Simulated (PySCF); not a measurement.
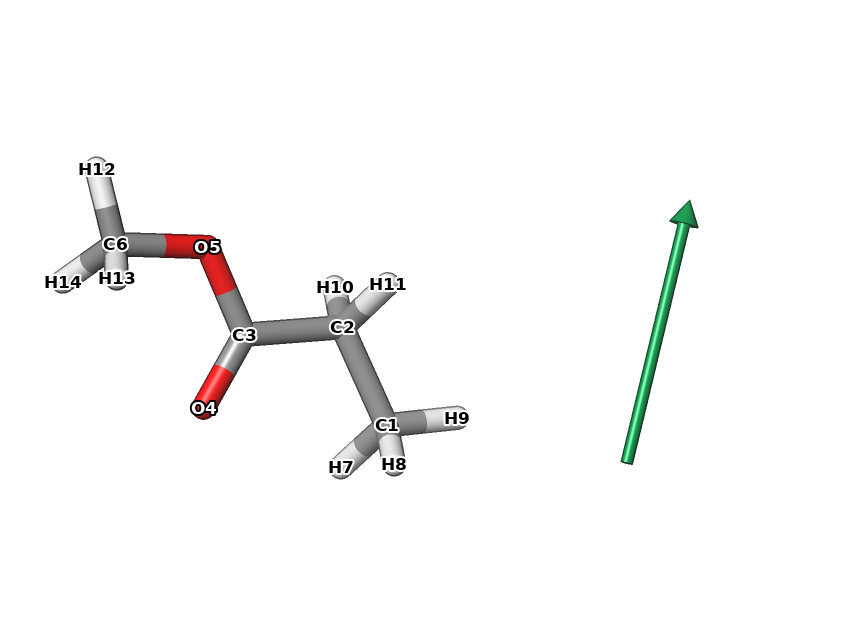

The arrow beside the molecule shows the direction of the dipole moment, from the negative to the positive end (its length means nothing). Computed geometry: GFN2-xTB optimisation. No frequency run is at hand to confirm it as a minimum. Properties computed with PBE0/def2-SVPD, gas phase (PySCF 2.14.0).

How large is the dipole moment?

1.79 D; it points from the side of O4, H7, H8 to the side of H12 (the outermost atoms at the two ends).

Cost: the TDDFT PBE0/def2-SVPD run behind this (14 atoms in its input) took 27 s of wall time on one thread (processor not recorded).
